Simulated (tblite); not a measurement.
# Geometry relaxation, with input and output: C4H9Sb

System: C4H9Sb (SbMe2(vinyl)).
Method: GFN2-xTB geometry optimisation, gas phase (tblite 0.8.0).

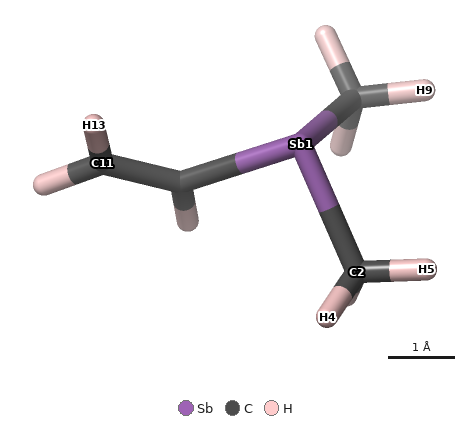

The structure as given in the input (stick view, seen at a tilt; atoms are numbered from 1 in the order of the input). Sticks mark near contacts.

## Input
```
{"job": {"xc": "GFN2-xTB", "basis": "xTB", "kind": "relax"}, "charge": 0, "multiplicity": 1}
Sb     0.231600     0.354300     1.123800
C      2.001100     0.317800    -0.122200
H      1.731800     0.304700    -1.156600
H      2.582500    -0.570400     0.098400
H      2.616100     1.184200     0.096600
C     -0.711600     1.897600    -0.091300
H     -1.749400     2.006400     0.182300
H     -0.631000     1.631400    -1.132800
H     -0.199100     2.842600     0.072100
C     -0.706500    -1.214500    -0.010000
C     -1.331600    -2.247300     0.510700
H     -0.628900    -1.117500    -1.089000
H     -1.426400    -2.370400     1.589800
H     -1.779200    -3.019500    -0.093900
```

The first line tells a small driver script what to run in tblite; the rest is the geometry in Å.

Launched with:
```bash
OMP_NUM_THREADS=1 python <driver script> task.json out
```

## What the program printed
```
step      E/eV     max force
  0    -416.16263    0.560
  1    -416.17091    0.244
  2    -416.17191    0.133
  3    -416.17255    0.060
  4    -416.17287    0.036
  5    -416.17297    0.026
  6    -416.17304    0.020
  7    -416.17308    0.016
  8    -416.17310    0.012
  9    -416.17312    0.013
 10    -416.17313    0.011
 11    -416.17315    0.013
 12    -416.17316    0.009
 13    -416.17317    0.006
 14    -416.17317    0.004
 15    -416.17317    0.005
 16    -416.17318    0.006
 17    -416.17318    0.006
 18    -416.17318    0.005
 19    -416.17319    0.004
 20    -416.17319    0.003
 21    -416.17319    0.004
 22    -416.17319    0.005
 23    -416.17320    0.004
 24    -416.17320    0.005
 25    -416.17320    0.005
 26    -416.17321    0.007
 27    -416.17321    0.006
 28    -416.17321    0.005
 29    -416.17322    0.004
 30    -416.17322    0.005
 31    -416.17322    0.006
 32    -416.17323    0.008
 33    -416.17323    0.008
 34    -416.17324    0.006
 35    -416.17324    0.005
 36    -416.17324    0.004
 37    -416.17325    0.004
 38    -416.17325    0.004
 39    -416.17325    0.004
 40    -416.17325    0.005
 41    -416.17325    0.004
 42    -416.17325    0.005
 43    -416.17326    0.005
 44    -416.17326    0.005
 45    -416.17326    0.004
 46    -416.17326    0.003
 47    -416.17327    0.003
 48    -416.17327    0.004
 49    -416.17327    0.005
 50    -416.17327    0.004
 51    -416.17328    0.006
 52    -416.17328    0.007
 53    -416.17328    0.008
 54    -416.17329    0.009
 55    -416.17330    0.009
 56    -416.17330    0.006
 57    -416.17330    0.005
 58    -416.17331    0.004
 59    -416.17331    0.005
 60    -416.17331    0.005
 61    -416.17331    0.003
 62    -416.17332    0.002
```

## Trajectory as extended XYZ (Å, eV, eV/Å), 12 frames, from step=0 to step=62
```
14
Properties=species:S:1:pos:R:3:forces:R:3 step=0 energy=-416.16263
Sb    0.2316    0.3543    1.1238   -0.1500   0.0460  -0.0280
C     2.0011    0.3178   -0.1222    0.2520  -0.0590   0.4970
H     1.7318    0.3047   -1.1566   -0.1520   0.0690  -0.4910
H     2.5825   -0.5704    0.0984    0.0020  -0.0430   0.0340
H     2.6161    1.1842    0.0966   -0.0330   0.0250  -0.0680
C    -0.7116    1.8976   -0.0913    0.2830   0.0820   0.2240
H    -1.7494    2.0064    0.1823   -0.1440   0.0060   0.0320
H    -0.6310    1.6314   -1.1328   -0.0220  -0.0730  -0.2080
H    -0.1991    2.8426    0.0721   -0.0650  -0.0610   0.0030
C    -0.7065   -1.2145   -0.0100    0.0970   0.1080  -0.1530
C    -1.3316   -2.2473    0.5107   -0.0340  -0.0450   0.4740
H    -0.6289   -1.1175   -1.0890    0.0060   0.0090   0.0630
H    -1.4264   -2.3704    1.5898    0.0180   0.0020  -0.3520
H    -1.7792   -3.0195   -0.0939   -0.0570  -0.0670  -0.0260
14
Properties=species:S:1:pos:R:3:forces:R:3 step=5 energy=-416.17297
Sb    0.2232    0.3561    1.1237    0.0180   0.0000  -0.0030
C     2.0067    0.3144   -0.1160    0.0020  -0.0060   0.0180
H     1.7275    0.3103   -1.1647   -0.0050   0.0110   0.0170
H     2.5852   -0.5763    0.1028   -0.0050   0.0080   0.0060
H     2.6157    1.1875    0.0925   -0.0090  -0.0140  -0.0200
C    -0.7054    1.8979   -0.0882    0.0030   0.0150  -0.0080
H    -1.7495    2.0058    0.1830    0.0060  -0.0050   0.0040
H    -0.6329    1.6290   -1.1366   -0.0050  -0.0030  -0.0040
H    -0.2007    2.8438    0.0738   -0.0050   0.0010   0.0020
C    -0.7043   -1.2140   -0.0116   -0.0040  -0.0090   0.0000
C    -1.3308   -2.2461    0.5153    0.0100   0.0130  -0.0020
H    -0.6284   -1.1172   -1.0879    0.0080   0.0040  -0.0130
H    -1.4262   -2.3719    1.5822    0.0040  -0.0050   0.0050
H    -1.7810   -3.0196   -0.0906   -0.0160  -0.0110  -0.0010
14
Properties=species:S:1:pos:R:3:forces:R:3 step=11 energy=-416.17315
Sb    0.2244    0.3564    1.1237   -0.0110  -0.0030   0.0030
C     2.0063    0.3139   -0.1139    0.0130   0.0010  -0.0030
H     1.7249    0.3111   -1.1617   -0.0060  -0.0060  -0.0010
H     2.5851   -0.5764    0.1046   -0.0030   0.0020   0.0010
H     2.6161    1.1870    0.0896    0.0000  -0.0010   0.0010
C    -0.7045    1.8986   -0.0890   -0.0020   0.0060  -0.0030
H    -1.7483    2.0045    0.1842    0.0060  -0.0020   0.0000
H    -0.6339    1.6292   -1.1377    0.0000   0.0030   0.0060
H    -0.2014    2.8454    0.0734   -0.0040  -0.0070  -0.0030
C    -0.7036   -1.2148   -0.0130    0.0050   0.0020   0.0020
C    -1.3306   -2.2463    0.5146    0.0040   0.0070  -0.0010
H    -0.6267   -1.1166   -1.0895    0.0000  -0.0020   0.0010
H    -1.4244   -2.3725    1.5819    0.0040   0.0010  -0.0010
H    -1.7840   -3.0200   -0.0894   -0.0050  -0.0020  -0.0030
14
Properties=species:S:1:pos:R:3:forces:R:3 step=16 energy=-416.17318
Sb    0.2237    0.3563    1.1239    0.0040   0.0020   0.0000
C     2.0067    0.3139   -0.1136   -0.0060  -0.0010   0.0000
H     1.7234    0.3098   -1.1609    0.0010  -0.0030   0.0000
H     2.5850   -0.5763    0.1053    0.0020  -0.0020   0.0020
H     2.6164    1.1871    0.0891    0.0000   0.0010  -0.0010
C    -0.7046    1.8988   -0.0891    0.0000  -0.0040   0.0020
H    -1.7480    2.0040    0.1847   -0.0030   0.0010   0.0000
H    -0.6341    1.6296   -1.1376   -0.0010  -0.0010  -0.0020
H    -0.2018    2.8454    0.0729    0.0010   0.0020   0.0010
C    -0.7026   -1.2148   -0.0134    0.0000   0.0000  -0.0030
C    -1.3302   -2.2459    0.5141   -0.0020  -0.0030   0.0000
H    -0.6263   -1.1167   -1.0898    0.0000   0.0010  -0.0010
H    -1.4230   -2.3722    1.5815    0.0020   0.0010  -0.0010
H    -1.7853   -3.0193   -0.0894    0.0020   0.0060   0.0010
14
Properties=species:S:1:pos:R:3:forces:R:3 step=22 energy=-416.17319
Sb    0.2241    0.3563    1.1243   -0.0020  -0.0010  -0.0010
C     2.0064    0.3133   -0.1132    0.0030   0.0000   0.0000
H     1.7227    0.3070   -1.1604    0.0010  -0.0020  -0.0010
H     2.5854   -0.5763    0.1071    0.0000   0.0020   0.0010
H     2.6157    1.1872    0.0878   -0.0010  -0.0010  -0.0020
C    -0.7050    1.8983   -0.0887   -0.0010   0.0040  -0.0010
H    -1.7486    2.0040    0.1850    0.0010  -0.0010   0.0010
H    -0.6350    1.6291   -1.1374    0.0000  -0.0010   0.0020
H    -0.2022    2.8451    0.0731   -0.0010  -0.0020   0.0000
C    -0.7017   -1.2144   -0.0141    0.0010   0.0020   0.0030
C    -1.3296   -2.2451    0.5138    0.0010   0.0040  -0.0020
H    -0.6258   -1.1162   -1.0906   -0.0010   0.0020   0.0020
H    -1.4212   -2.3716    1.5812   -0.0010   0.0000  -0.0010
H    -1.7859   -3.0172   -0.0900   -0.0010  -0.0050  -0.0010
14
Properties=species:S:1:pos:R:3:forces:R:3 step=28 energy=-416.17321
Sb    0.2243    0.3567    1.1246    0.0020   0.0030   0.0020
C     2.0066    0.3122   -0.1133    0.0000   0.0000   0.0000
H     1.7235    0.3008   -1.1605   -0.0010  -0.0010   0.0010
H     2.5868   -0.5756    0.1111    0.0020   0.0000   0.0010
H     2.6144    1.1878    0.0842    0.0010   0.0020  -0.0010
C    -0.7060    1.8980   -0.0880    0.0020  -0.0020   0.0010
H    -1.7495    2.0034    0.1862    0.0010  -0.0010   0.0010
H    -0.6362    1.6277   -1.1363    0.0000   0.0020  -0.0010
H    -0.2031    2.8448    0.0731   -0.0010   0.0020  -0.0010
C    -0.7014   -1.2126   -0.0144   -0.0010  -0.0020  -0.0020
C    -1.3292   -2.2438    0.5125   -0.0010  -0.0040   0.0020
H    -0.6253   -1.1127   -1.0907   -0.0030  -0.0010  -0.0020
H    -1.4197   -2.3706    1.5800   -0.0030  -0.0020   0.0010
H    -1.7859   -3.0164   -0.0907    0.0030   0.0030  -0.0020
14
Properties=species:S:1:pos:R:3:forces:R:3 step=33 energy=-416.17323
Sb    0.2250    0.3576    1.1253    0.0000  -0.0060  -0.0050
C     2.0072    0.3113   -0.1130    0.0010   0.0000   0.0010
H     1.7237    0.2947   -1.1601    0.0000  -0.0010   0.0020
H     2.5891   -0.5745    0.1151    0.0000   0.0030   0.0000
H     2.6136    1.1889    0.0803   -0.0010   0.0000  -0.0010
C    -0.7062    1.8980   -0.0875    0.0000   0.0030  -0.0010
H    -1.7494    2.0022    0.1881    0.0010   0.0010  -0.0010
H    -0.6373    1.6275   -1.1358   -0.0010   0.0000   0.0000
H    -0.2043    2.8456    0.0723    0.0000   0.0010   0.0010
C    -0.7017   -1.2117   -0.0147    0.0000   0.0040   0.0040
C    -1.3287   -2.2435    0.5119    0.0000   0.0050  -0.0020
H    -0.6265   -1.1103   -1.0911   -0.0010  -0.0040   0.0050
H    -1.4201   -2.3708    1.5793    0.0010  -0.0030  -0.0030
H    -1.7849   -3.0154   -0.0924    0.0000  -0.0010   0.0000
14
Properties=species:S:1:pos:R:3:forces:R:3 step=39 energy=-416.17325
Sb    0.2257    0.3577    1.1253   -0.0030   0.0010   0.0020
C     2.0077    0.3106   -0.1128    0.0020   0.0000   0.0000
H     1.7237    0.2896   -1.1596    0.0010   0.0000  -0.0010
H     2.5914   -0.5732    0.1183    0.0010   0.0010   0.0000
H     2.6126    1.1900    0.0771   -0.0020   0.0000  -0.0010
C    -0.7062    1.8982   -0.0872   -0.0010   0.0020  -0.0010
H    -1.7493    2.0018    0.1891    0.0010   0.0010  -0.0010
H    -0.6383    1.6276   -1.1356    0.0010   0.0010   0.0010
H    -0.2050    2.8463    0.0721    0.0000  -0.0030   0.0000
C    -0.7021   -1.2105   -0.0142    0.0010  -0.0010   0.0000
C    -1.3290   -2.2429    0.5113    0.0020   0.0000   0.0010
H    -0.6274   -1.1093   -1.0905    0.0010   0.0010  -0.0020
H    -1.4199   -2.3719    1.5784   -0.0010  -0.0020   0.0030
H    -1.7844   -3.0145   -0.0939   -0.0030  -0.0020  -0.0020
14
Properties=species:S:1:pos:R:3:forces:R:3 step=45 energy=-416.17326
Sb    0.2256    0.3580    1.1254    0.0030  -0.0010   0.0000
C     2.0081    0.3100   -0.1129   -0.0040   0.0010   0.0000
H     1.7244    0.2837   -1.1597   -0.0010   0.0000   0.0000
H     2.5947   -0.5708    0.1218   -0.0010   0.0000   0.0020
H     2.6101    1.1922    0.0732    0.0000   0.0030   0.0000
C    -0.7063    1.8988   -0.0870    0.0020  -0.0030   0.0010
H    -1.7493    2.0027    0.1894    0.0000   0.0010  -0.0010
H    -0.6385    1.6285   -1.1355    0.0010   0.0000  -0.0010
H    -0.2047    2.8464    0.0726    0.0020   0.0020   0.0010
C    -0.7024   -1.2103   -0.0135    0.0010  -0.0030  -0.0020
C    -1.3291   -2.2434    0.5110   -0.0030  -0.0030   0.0000
H    -0.6279   -1.1081   -1.0897   -0.0020   0.0000   0.0000
H    -1.4196   -2.3746    1.5780    0.0000   0.0020  -0.0030
H    -1.7857   -3.0136   -0.0955    0.0020   0.0020   0.0030
14
Properties=species:S:1:pos:R:3:forces:R:3 step=50 energy=-416.17327
Sb    0.2260    0.3576    1.1255   -0.0040  -0.0010  -0.0010
C     2.0079    0.3103   -0.1130    0.0020   0.0000   0.0010
H     1.7242    0.2801   -1.1597   -0.0010   0.0000   0.0000
H     2.5963   -0.5687    0.1245    0.0000   0.0020   0.0000
H     2.6081    1.1943    0.0707   -0.0020  -0.0010  -0.0010
C    -0.7057    1.8989   -0.0868    0.0000   0.0020  -0.0010
H    -1.7488    2.0035    0.1893    0.0020  -0.0010   0.0000
H    -0.6380    1.6294   -1.1355    0.0020  -0.0010   0.0020
H    -0.2038    2.8465    0.0732    0.0010  -0.0030   0.0010
C    -0.7023   -1.2111   -0.0133   -0.0030   0.0030   0.0000
C    -1.3295   -2.2442    0.5108    0.0030   0.0030   0.0000
H    -0.6292   -1.1076   -1.0895    0.0000  -0.0020  -0.0020
H    -1.4195   -2.3759    1.5776    0.0000   0.0010   0.0020
H    -1.7865   -3.0136   -0.0959   -0.0010  -0.0030  -0.0010
14
Properties=species:S:1:pos:R:3:forces:R:3 step=56 energy=-416.17330
Sb    0.2249    0.3558    1.1254    0.0020  -0.0010   0.0030
C     2.0069    0.3110   -0.1131   -0.0030  -0.0010   0.0010
H     1.7236    0.2676   -1.1595   -0.0010  -0.0010   0.0020
H     2.6024   -0.5605    0.1338    0.0050  -0.0010  -0.0030
H     2.5995    1.2019    0.0611   -0.0010   0.0010   0.0020
C    -0.7033    1.8993   -0.0856    0.0000  -0.0030   0.0010
H    -1.7465    2.0050    0.1893   -0.0020   0.0020   0.0000
H    -0.6343    1.6303   -1.1343    0.0010   0.0010  -0.0020
H    -0.1995    2.8453    0.0765    0.0000   0.0030  -0.0010
C    -0.7048   -1.2111   -0.0144   -0.0010  -0.0020  -0.0030
C    -1.3300   -2.2453    0.5097   -0.0030  -0.0030   0.0000
H    -0.6336   -1.1069   -1.0907    0.0000   0.0010  -0.0010
H    -1.4179   -2.3785    1.5767    0.0000   0.0010  -0.0020
H    -1.7882   -3.0143   -0.0972    0.0030   0.0020   0.0040
14
Properties=species:S:1:pos:R:3:forces:R:3 step=62 energy=-416.17332
Sb    0.2246    0.3545    1.1258    0.0000   0.0010  -0.0020
C     2.0066    0.3107   -0.1127    0.0010   0.0000   0.0000
H     1.7226    0.2631   -1.1587   -0.0010   0.0000   0.0000
H     2.6063   -0.5575    0.1358    0.0000   0.0000   0.0000
H     2.5956    1.2046    0.0584   -0.0010  -0.0010   0.0010
C    -0.7023    1.8993   -0.0851    0.0010   0.0010   0.0000
H    -1.7457    2.0059    0.1891    0.0010  -0.0010  -0.0010
H    -0.6325    1.6311   -1.1340   -0.0010   0.0000   0.0010
H    -0.1983    2.8453    0.0773    0.0000   0.0000   0.0010
C    -0.7059   -1.2113   -0.0152   -0.0010   0.0000   0.0010
C    -1.3305   -2.2457    0.5093    0.0020  -0.0010   0.0000
H    -0.6356   -1.1064   -1.0915    0.0000   0.0010   0.0010
H    -1.4172   -2.3789    1.5762    0.0000   0.0010   0.0000
H    -1.7884   -3.0151   -0.0970   -0.0010   0.0000  -0.0010
```

## Key numbers

- outcome: converged
- total energy: −416.1733 eV
- hardware: 1 CPU thread, shared host
- peak memory: 0.17 GiB

Timing: the GFN2-xTB geometry optimisation behind this (14 atoms in its input) took 0.32 s of wall time on one thread of Arm Neoverse V1. The machine was shared with other jobs, which can slow a run.
